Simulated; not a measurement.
**Molecular dynamics, with input and output: Si3N3H13 (part 4 of 5)**

Si3N3H13; RKS PBE/def2-SVP. It belongs to a series of runs on one base structure; here: dynamics from the highest image of the converged band.

Geometry of the input (Å):
```
Si 0.2057  -0.3089  0.0522
Si -0.3499  0.5395  2.9485
H  -1.8691  0.4688  3.0728
H  0.1079  0.5429  4.4052
H  -0.1409  2.0017  2.5522
H  1.5214  0.4094  0.0646
N  -1.0767  0.8611  -0.1497
H  -2.0253  0.4781  -0.2299
H  -1.0840  1.6314  0.5306
N  -0.1925  -1.3534  -1.2932
H  0.3587  -2.1828  -1.5214
H  -0.5319  -0.8982  -2.1445
N  0.7717  -1.8731  1.1592
H  0.0797  -2.6359  1.0739
Si 2.5119  -2.3966  1.0634
H  2.6689  -3.7301  1.7322
H  2.8959  -2.4872  -0.3845
H  3.3031  -1.3408  1.7674
H  0.5157  -1.2832  2.0575
```

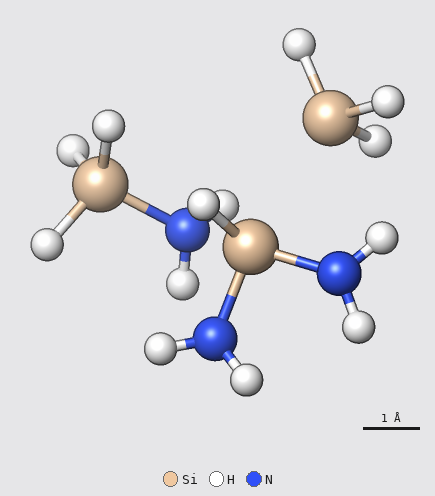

**Figure 1.** The geometry at step 107 of the log (ball-and-stick view, seen at a tilt).

### Trajectory as extended XYZ, continued
```
19
Properties=species:S:1:pos:R:3:forces:R:3 step=73 time_fs=36.5 energy=-28285.27507 temperature=171.7
Si    0.2146   -0.2386    0.0698   -0.5327  -0.6233   0.2996
Si   -0.2800    0.5844    2.9356    0.5470   0.2314  -0.9187
H    -1.6913    0.2121    3.2379   -0.5421  -0.2806   0.1157
H     0.3707    0.5712    4.2971    0.1907  -0.0720   0.1696
H    -0.4690    2.0793    2.6842    0.0555  -0.0012  -0.0048
H     1.6250    0.2515   -0.1237   -0.0701   0.1306   0.1060
N    -1.1571    0.8381   -0.0654    1.0065  -0.7399  -0.7162
H    -1.9007    0.6027   -0.7098   -0.4607  -0.0243  -0.3077
H    -1.4560    1.3787    0.7268   -0.2559   0.4452   0.5978
N    -0.1184   -1.3877   -1.3403   -1.1146   1.0968   0.1243
H     0.6891   -1.8652   -1.7197    0.5917  -0.2292  -0.2041
H    -0.6926   -1.0802   -2.1645    0.5350  -0.0758   0.8826
N     0.6672   -2.0347    1.0657    1.2620   0.8774   1.1216
H     0.1499   -2.7178    0.5295   -0.7232  -0.7571  -0.3054
Si    2.4902   -2.3721    1.1111   -0.5073  -0.2188   1.0582
H     2.7535   -3.4847    2.1456   -0.0745   0.4224  -0.4707
H     2.9087   -2.8102   -0.2303    0.0686  -0.0769  -0.4645
H     3.1145   -1.0921    1.5580    0.0784  -0.0029  -0.0139
H     0.3462   -1.9205    2.0693   -0.0542  -0.1018  -1.0694
19
Properties=species:S:1:pos:R:3:forces:R:3 step=78 time_fs=39.0 energy=-28285.30562 temperature=185.2
Si    0.2143   -0.2451    0.0790   -0.6556  -0.2457   0.3781
Si   -0.2727    0.5882    2.9283    0.3171   0.0025  -0.8609
H    -1.6842    0.1761    3.2576   -0.2660  -0.2151   0.0656
H     0.4181    0.5233    4.2784    0.1099   0.0413   0.0363
H    -0.5073    2.0740    2.6667    0.1068   0.0127   0.0947
H     1.6195    0.2826   -0.1078   -0.1483  -0.0098   0.0971
N    -1.1633    0.8341   -0.0726    0.4373  -0.2617  -0.0242
H    -1.9055    0.6063   -0.7380   -0.1293   0.0870   0.0223
H    -1.4797    1.3774    0.7451    0.0644  -0.1981  -0.3701
N    -0.1175   -1.3690   -1.3402    0.9398  -0.1681   1.0630
H     0.7060   -1.8690   -1.7305   -0.3464   0.3452   0.2273
H    -0.6837   -1.0901   -2.1228   -0.5063   0.4673  -0.5605
N     0.6592   -2.0385    1.0613    1.2041   0.1349   0.3196
H     0.1832   -2.7472    0.4741   -0.3695  -0.0434   0.3893
Si    2.4848   -2.3702    1.1180    0.0120   0.2152  -0.3186
H     2.7490   -3.4397    2.1281    0.0021  -0.1165   0.0460
H     2.9546   -2.8451   -0.2599   -0.2884   0.2356   0.4213
H     3.1395   -1.0829    1.5464   -0.0761  -0.1832  -0.0767
H     0.3821   -1.9741    2.0756   -0.4077  -0.1002  -0.9495
19
Properties=species:S:1:pos:R:3:forces:R:3 step=83 time_fs=41.5 energy=-28285.24929 temperature=160.1
Si    0.2125   -0.2521    0.0891   -0.8149   0.1133   0.4737
Si   -0.2648    0.5921    2.9191   -0.0831  -0.3393  -0.6435
H    -1.6917    0.1278    3.2808    0.2586  -0.0303  -0.0545
H     0.4717    0.4779    4.2615   -0.0368   0.1493  -0.1901
H    -0.5392    2.0694    2.6549    0.1354   0.0221   0.1856
H     1.6056    0.3133   -0.0862   -0.1264  -0.1178   0.0765
N    -1.1675    0.8288   -0.0802   -0.1166  -0.1794  -0.0733
H    -1.9175    0.6150   -0.7646    0.3364   0.1781   0.4154
H    -1.5007    1.3669    0.7453    0.1800  -0.3743  -0.6464
N    -0.1134   -1.3507   -1.3359    0.9984  -0.3483   0.9046
H     0.7072   -1.8552   -1.7302   -0.4213   0.3835   0.2010
H    -0.6992   -1.0752   -2.1065   -0.4443   0.4268  -0.5138
N     0.6565   -2.0417    1.0579    1.2089  -0.7683  -1.8308
H     0.1943   -2.7794    0.4410    0.0916   0.7430   0.9599
Si    2.4793   -2.3677    1.1242    0.2994   0.6187  -1.2101
H     2.7448   -3.4018    2.1136    0.0948  -0.6506   0.5739
H     2.9841   -2.8669   -0.2671   -0.4829   0.3715   0.7687
H     3.1603   -1.0838    1.5305   -0.1527  -0.1956  -0.0755
H     0.3926   -2.0333    2.0336   -0.9245  -0.0024   0.6787
19
Properties=species:S:1:pos:R:3:forces:R:3 step=88 time_fs=44.0 energy=-28285.34419 temperature=202.8
Si    0.2090   -0.2589    0.1002   -1.0073   0.4557   0.5606
Si   -0.2570    0.5953    2.9086   -0.3059  -0.6162  -0.5398
H    -1.6850    0.0775    3.3009    0.5538   0.1212  -0.1333
H     0.5234    0.4412    4.2337   -0.1296   0.2245  -0.3054
H    -0.5631    2.0661    2.6540    0.1440   0.0303   0.2442
H     1.5847    0.3372   -0.0601    0.0013  -0.1600   0.0479
N    -1.1719    0.8225   -0.0884    0.4734  -0.5883  -0.5489
H    -1.9134    0.6330   -0.7705    0.0499   0.0052   0.0234
H    -1.5133    1.3383    0.7134   -0.1371   0.2330   0.3001
N    -0.1058   -1.3333   -1.3280   -1.0334   0.6067  -0.1106
H     0.6885   -1.8219   -1.7207    0.4839  -0.2142  -0.3257
H    -0.7355   -1.0374   -2.1140    0.6924  -0.1153   0.8416
N     0.6589   -2.0477    1.0478    1.1802  -0.3583  -0.6136
H     0.2071   -2.7744    0.4585   -0.2109   0.1166   0.2038
Si    2.4745   -2.3641    1.1281    0.3598   0.3491  -0.8231
H     2.7454   -3.3991    2.1300    0.0373  -0.4942   0.4575
H     2.9860   -2.8676   -0.2316   -0.4150   0.2575   0.4425
H     3.1726   -1.0954    1.5105   -0.1260  -0.0131   0.0059
H     0.3522   -2.0925    2.0205   -0.6108   0.1597   0.2729
19
Properties=species:S:1:pos:R:3:forces:R:3 step=93 time_fs=46.5 energy=-28285.39093 temperature=224.3
Si    0.2034   -0.2647    0.1125   -1.0608   0.6751   0.6682
Si   -0.2498    0.5971    2.8969   -0.2616  -0.7214  -0.6694
H    -1.6471    0.0339    3.3135    0.4660   0.1475  -0.1196
H     0.5679    0.4177    4.1885   -0.0953   0.2419  -0.2278
H    -0.5786    2.0646    2.6674    0.1306   0.0423   0.2551
H     1.5640    0.3518   -0.0311    0.1495  -0.1625   0.0115
N    -1.1743    0.8139   -0.0985    0.7704  -0.4313  -0.1934
H    -1.9070    0.6512   -0.7758   -0.3380  -0.1702  -0.4793
H    -1.5326    1.3210    0.6956   -0.1469   0.3480   0.5107
N    -0.1018   -1.3139   -1.3202   -0.6886   0.2960  -0.0228
H     0.6928   -1.7977   -1.7274    0.3154  -0.1395  -0.2726
H    -0.7375   -1.0034   -2.0802    0.4800  -0.0496   0.4867
N     0.6662   -2.0552    1.0356    0.6398   0.2002   1.7552
H     0.2062   -2.7645    0.4863   -0.5895  -0.7542  -0.8137
Si    2.4704   -2.3598    1.1305    0.2197  -0.2542   0.5727
H     2.7478   -3.4237    2.1714   -0.1082   0.1280  -0.1179
H     2.9642   -2.8540   -0.1724   -0.1027  -0.0847  -0.4361
H     3.1775   -1.1075    1.4910   -0.0466   0.2239   0.1160
H     0.2782   -2.1412    2.0196    0.2667   0.4647  -1.0233
19
Properties=species:S:1:pos:R:3:forces:R:3 step=98 time_fs=49.0 energy=-28285.40185 temperature=229.3
Si    0.1955   -0.2691    0.1263   -0.8335   0.7614   0.7882
Si   -0.2432    0.5975    2.8837    0.0004  -0.6224  -0.9726
H    -1.5828   -0.0017    3.3195    0.0530   0.0290  -0.0071
H     0.6074    0.4084    4.1305    0.0579   0.1999  -0.0166
H    -0.5862    2.0656    2.6959    0.1025   0.0395   0.2173
H     1.5518    0.3567   -0.0014    0.2073  -0.1697  -0.0218
N    -1.1739    0.8037   -0.1094   -0.3788   0.2674   0.3627
H    -1.9157    0.6606   -0.8045    0.1718  -0.0928  -0.0553
H    -1.5580    1.3206    0.7019    0.2941  -0.2494  -0.4228
N    -0.1000   -1.2935   -1.3122    1.2585  -0.9454   0.6798
H     0.7122   -1.7795   -1.7481   -0.5554   0.3836   0.2129
H    -0.7165   -0.9693   -2.0238   -0.6825   0.5042  -0.9460
N     0.6760   -2.0625    1.0295   -0.5314  -0.7954   0.7486
H     0.1775   -2.7886    0.4743    0.2727   0.2384  -0.3275
Si    2.4667   -2.3559    1.1339    0.1399  -0.5454   1.6030
H     2.7442   -3.4419    2.2069   -0.1665   0.5223  -0.4979
H     2.9362   -2.8453   -0.1384    0.1588  -0.3566  -1.0838
H     3.1794   -1.1070    1.4782   -0.0242   0.2861   0.1625
H     0.2165   -2.1633    1.9673    0.4558   0.5453  -0.4237
19
Properties=species:S:1:pos:R:3:forces:R:3 step=102 time_fs=51.0 energy=-28285.43278 temperature=243.4
Si    0.1879   -0.2715    0.1385   -0.5009   0.8390   0.8445
Si   -0.2379    0.5968    2.8717    0.2567  -0.4483  -1.1996
H    -1.5280   -0.0286    3.3237   -0.3347  -0.1150   0.1212
H     0.6410    0.4096    4.0826    0.1923   0.1409   0.1326
H    -0.5879    2.0681    2.7281    0.0736   0.0117   0.1628
H     1.5506    0.3532    0.0215    0.1598  -0.1832  -0.0373
N    -1.1745    0.7961   -0.1172   -0.9373   0.3978   0.1658
H    -1.9174    0.6638   -0.8316    0.5368  -0.0275   0.2946
H    -1.5680    1.3126    0.6936    0.3189  -0.2951  -0.5261
N    -0.0956   -1.2796   -1.3041    0.6373  -0.7761   0.1262
H     0.7087   -1.7513   -1.7582   -0.3956   0.2906   0.1653
H    -0.7213   -0.9243   -2.0101   -0.2966   0.2839  -0.5417
N     0.6827   -2.0705    1.0272   -0.7452  -1.2253  -0.9388
H     0.1625   -2.8023    0.4482    0.8328   0.8676   0.0902
Si    2.4641   -2.3536    1.1390    0.3459  -0.5827   1.3307
H     2.7344   -3.4358    2.2156   -0.1215   0.5099  -0.4962
H     2.9191   -2.8520   -0.1538    0.0811  -0.2407  -0.7451
H     3.1797   -1.0949    1.4746   -0.0837   0.1522   0.1276
H     0.1850   -2.1581    1.9070   -0.0198   0.4002   0.9231
19
Properties=species:S:1:pos:R:3:forces:R:3 step=107 time_fs=53.5 energy=-28285.52470 temperature=285.0
Si    0.1775   -0.2728    0.1554   -0.0423   0.9757   0.8219
Si   -0.2307    0.5951    2.8543    0.3942  -0.3213  -1.2051
H    -1.4775   -0.0685    3.3357   -0.5008  -0.1723   0.2050
H     0.6933    0.4184    4.0296    0.2320   0.0677   0.1395
H    -0.5862    2.0715    2.7768    0.0275  -0.0479   0.0824
H     1.5570    0.3391    0.0482    0.0338  -0.1837  -0.0446
N    -1.1784    0.7879   -0.1265   -0.2770  -0.0057  -0.2882
H    -1.8938    0.6659   -0.8526    0.1871  -0.0699  -0.0292
H    -1.5665    1.2907    0.6608   -0.1577   0.2990   0.3343
N    -0.0886   -1.2648   -1.2938   -1.4609   0.3010  -0.7829
H     0.6890   -1.7038   -1.7652    0.5480  -0.2371  -0.3237
H    -0.7365   -0.8570   -2.0145    0.7943  -0.4260   0.6725
N     0.6882   -2.0848    1.0211   -0.6612  -0.5572  -0.5426
H     0.1852   -2.7772    0.4180    0.4798   0.3589  -0.1714
Si    2.4615   -2.3519    1.1476    0.6523  -0.3287   0.0749
H     2.7165   -3.4030    2.2019    0.0320   0.0949  -0.1079
H     2.9007   -2.8714   -0.2079   -0.1579   0.1250   0.2363
H     3.1750   -1.0728    1.4766   -0.1781  -0.0944   0.0474
H     0.1454   -2.1307    1.8782    0.0548   0.2219   0.8813
19
Properties=species:S:1:pos:R:3:forces:R:3 step=112 time_fs=56.0 energy=-28285.53888 temperature=291.6
Si    0.1670   -0.2720    0.1740    0.3876   0.9884   0.7325
Si   -0.2228    0.5926    2.8345    0.2433  -0.4455  -0.8133
H    -1.4545   -0.1174    3.3590   -0.1767   0.0138   0.1106
H     0.7585    0.4314    3.9839    0.0835   0.0102  -0.0526
H    -0.5829    2.0721    2.8305   -0.0230  -0.1044  -0.0037
H     1.5656    0.3142    0.0722   -0.0682  -0.1345  -0.0447
N    -1.1835    0.7799   -0.1367    0.2703   0.0476   0.1965
H    -1.8602    0.6637   -0.8765   -0.3537  -0.1024  -0.5249
H    -1.5727    1.2842    0.6438   -0.3093   0.4108   0.4159
N    -0.0867   -1.2492   -1.2866   -0.8619  -0.1068  -0.7282
H     0.6955   -1.6666   -1.7873    0.3176  -0.0759  -0.0689
H    -0.7121   -0.8107   -1.9873    0.3807  -0.2669   0.2658
N     0.6908   -2.1013    1.0134   -0.6756   0.7470   1.6221
H     0.2332   -2.7341    0.3748   -0.4413  -0.6723  -0.8047
Si    2.4602   -2.3508    1.1565    0.6288   0.1732  -1.0472
H     2.7007   -3.3656    2.1829    0.2205  -0.5039   0.4677
H     2.8739   -2.8842   -0.2500   -0.2211   0.3379   0.8324
H     3.1602   -1.0556    1.4816   -0.1781  -0.2118   0.0021
H     0.1129   -2.0908    1.8948    0.7768  -0.1045  -0.5573
19
Properties=species:S:1:pos:R:3:forces:R:3 step=117 time_fs=58.5 energy=-28285.54586 temperature=294.8
Si    0.1573   -0.2691    0.1942    0.6841   0.8400   0.6197
Si   -0.2144    0.5892    2.8129    0.0308  -0.6546  -0.3098
H    -1.4416   -0.1652    3.3886    0.2582   0.2622  -0.0645
H     0.8284    0.4450    3.9350   -0.1133  -0.0435  -0.2632
H    -0.5809    2.0666    2.8838   -0.0621  -0.1295  -0.0938
H     1.5706    0.2815    0.0936   -0.0743  -0.0345  -0.0466
N    -1.1880    0.7723   -0.1461   -0.5934   0.6044   0.6301
H    -1.8425    0.6566   -0.9256    0.0231   0.0514   0.0499
H    -1.5945    1.2983    0.6459    0.0449  -0.1693  -0.5452
N    -0.0881   -1.2344   -1.2823    0.9931  -1.3166  -0.1096
H     0.7184   -1.6328   -1.8119   -0.4165   0.3218   0.5186
H    -0.6694   -0.7766   -1.9493   -0.7582   0.4974  -0.9734
N     0.6905   -2.1152    1.0114   -0.6673   0.4798   0.6899
H     0.2614   -2.7213    0.2929   -0.2612  -0.0513   0.1648
Si    2.4602   -2.3494    1.1632    0.3446   0.2424  -1.1173
H     2.6974   -3.3558    2.1893    0.2753  -0.6021   0.5524
H     2.8349   -2.8780   -0.2457   -0.0666   0.2885   0.7468
H     3.1353   -1.0500    1.4871   -0.0497  -0.1149   0.0248
H     0.1209   -2.0575    1.8863    0.4086  -0.4715  -0.4737
19
Properties=species:S:1:pos:R:3:forces:R:3 step=122 time_fs=61.0 energy=-28285.54663 temperature=295.1
Si    0.1490   -0.2645    0.2157    0.7093   0.7121   0.4354
Si   -0.2059    0.5844    2.7906   -0.0732  -0.7319  -0.0158
H    -1.4144   -0.1981    3.4146    0.4574   0.3581  -0.1710
H     0.8922    0.4559    3.8710   -0.1957  -0.1024  -0.3369
H    -0.5825    2.0535    2.9316   -0.0818  -0.1144  -0.1818
H     1.5716    0.2469    0.1121    0.0034   0.0869  -0.0498
N    -1.1949    0.7670   -0.1531   -0.9131   0.5440   0.1543
H    -1.8239    0.6522   -0.9723    0.3483   0.1646   0.5695
H    -1.6159    1.3057    0.6209   -0.0057  -0.1481  -0.5216
N    -0.0864   -1.2245   -1.2789   -0.0382  -0.5842  -0.6065
H     0.7225   -1.5829   -1.8098   -0.0020   0.1226   0.2837
H    -0.6613   -0.7208   -1.9574   -0.0872  -0.0879  -0.1861
N     0.6877   -2.1270    1.0118    0.0847  -0.0482  -1.5325
H     0.2739   -2.7122    0.2206   -0.0016   0.5850   1.1910
Si    2.4610   -2.3475    1.1678   -0.0150  -0.1784   0.0152
H     2.7097   -3.3787    2.2255    0.1526  -0.0662   0.0048
H     2.7927   -2.8557   -0.1999    0.2443  -0.0049   0.0002
H     3.1077   -1.0508    1.4943    0.1181   0.0858   0.0878
H     0.1491   -2.0510    1.8565   -0.7045  -0.5926   0.8601
19
Properties=species:S:1:pos:R:3:forces:R:3 step=127 time_fs=63.5 energy=-28285.54636 temperature=295.1
Si    0.1422   -0.2582    0.2382    0.5239   0.6711   0.1588
Si   -0.1975    0.5780    2.7682   -0.0317  -0.6135  -0.0546
H    -1.3615   -0.2107    3.4312    0.3317   0.2230  -0.1267
H     0.9451    0.4608    3.7877   -0.1047  -0.1543  -0.2383
H    -0.5890    2.0338    2.9686   -0.0846  -0.0633  -0.2523
H     1.5728    0.2173    0.1277    0.0746   0.1820  -0.0471
N    -1.2052    0.7639   -0.1594   -0.0269   0.0496  -0.0427
H    -1.7884    0.6567   -0.9907   -0.0669   0.0839  -0.0146
H    -1.6398    1.3073    0.5692   -0.4151   0.4225   0.3286
N    -0.0850   -1.2171   -1.2780   -1.3994   0.4467  -0.8111
H     0.7287   -1.5265   -1.7923    0.7366  -0.1956  -0.2068
H    -0.6589   -0.6703   -1.9771    0.6326  -0.7878   0.6950
N     0.6849   -2.1387    1.0071    0.1771   0.5792  -0.1695
H     0.2829   -2.6745    0.2110   -0.3940  -0.0250   0.5164
Si    2.4618   -2.3460    1.1725   -0.2579  -0.4150   1.2537
H     2.7310   -3.4059    2.2623    0.0028   0.4264  -0.4958
H     2.7650   -2.8340   -0.1550    0.5378  -0.3323  -0.8772
H     3.0867   -1.0470    1.5066    0.1863   0.1632   0.1192
H     0.1432   -2.0799    1.8671   -0.4222  -0.6607   0.2651
19
Properties=species:S:1:pos:R:3:forces:R:3 step=132 time_fs=66.0 energy=-28285.62454 temperature=330.6
Si    0.1365   -0.2506    0.2609    0.3390   0.6429  -0.1105
Si   -0.1891    0.5704    2.7457    0.1320  -0.3544  -0.3450
H    -1.2899   -0.2109    3.4409   -0.0343  -0.0965   0.0667
H     0.9924    0.4566    3.6907    0.0964  -0.1736  -0.0515
H    -0.6004    2.0103    2.9906   -0.0670   0.0066  -0.2922
H     1.5779    0.1983    0.1405    0.0549   0.2103  -0.0399
N    -1.2159    0.7614   -0.1654    0.1352   0.2921   0.6790
H    -1.7564    0.6661   -1.0102   -0.3644   0.0048  -0.5750
H    -1.6849    1.3299    0.5314   -0.1913   0.2249   0.1791
N    -0.0884   -1.2084   -1.2803    0.0368  -0.2818  -0.2108
H     0.7706   -1.4786   -1.7820    0.0412   0.0102   0.1905
H    -0.6256   -0.6604   -1.9633   -0.0124  -0.2023  -0.0344
N     0.6828   -2.1478    1.0021   -0.2004   1.2247   2.2892
H     0.2678   -2.6398    0.2283   -0.7935  -0.8114  -0.7189
Si    2.4620   -2.3454    1.1796   -0.1830  -0.4356   1.1282
H     2.7528   -3.4097    2.2716   -0.0727   0.5023  -0.5731
H     2.7680   -2.8301   -0.1572    0.5325  -0.2578  -0.7192
H     3.0760   -1.0346    1.5256    0.1152   0.0192   0.0745
H     0.1146   -2.1472    1.8907    0.4358  -0.5246  -0.9369
19
Properties=species:S:1:pos:R:3:forces:R:3 step=137 time_fs=68.5 energy=-28285.72965 temperature=378.3
Si    0.1316   -0.2415    0.2835    0.1736   0.5922  -0.3535
Si   -0.1805    0.5620    2.7224    0.2855  -0.1550  -0.5527
H    -1.2201   -0.2168    3.4546   -0.3317  -0.3741   0.2494
H     1.0450    0.4423    3.5901    0.2169  -0.1377   0.0652
H    -0.6157    1.9872    2.9954   -0.0237   0.0590  -0.3000
H     1.5859    0.1916    0.1509   -0.0485   0.1758  -0.0287
N    -1.2265    0.7601   -0.1689   -0.8542   0.7807   0.4640
H    -1.7416    0.6768   -1.0563    0.1538   0.0797   0.2115
H    -1.7397    1.3637    0.5022    0.3688  -0.3774  -0.3941
N    -0.0917   -1.2009   -1.2833    1.5587  -1.1547   0.7067
H     0.8154   -1.4308   -1.7612   -0.6230   0.1240   0.4708
H    -0.5943   -0.6608   -1.9536   -0.7538   0.5783  -0.9602
N     0.6796   -2.1523    1.0053   -0.8044   0.2763   0.8076
H     0.2130   -2.6445    0.2151    0.1280  -0.0433   0.0807
Si    2.4619   -2.3457    1.1888    0.0442  -0.2501  -0.1913
H     2.7709   -3.3856    2.2488   -0.0389   0.1304  -0.1997
H     2.8015   -2.8401   -0.1982    0.2710   0.1158   0.2450
H     3.0721   -1.0214    1.5488    0.0017  -0.1867  -0.0074
H     0.1068   -2.2450    1.8679    0.2760  -0.2332  -0.3133
```

Run time: the PBE/def2-SVP dynamics run behind this (19 atoms in its input) needed 13 min of wall time on 4 threads of Intel Xeon Platinum 8259CL (Skylake/Cascade Lake), with a peak memory of 0.28 GiB. The command was `dft run input.yaml --threads 4 --pin off --max-ram 5120MiB --backend cpu --events-out ev --progress --plain --runs-dir out`. The host was shared, so the time is rough. The program was a development build.
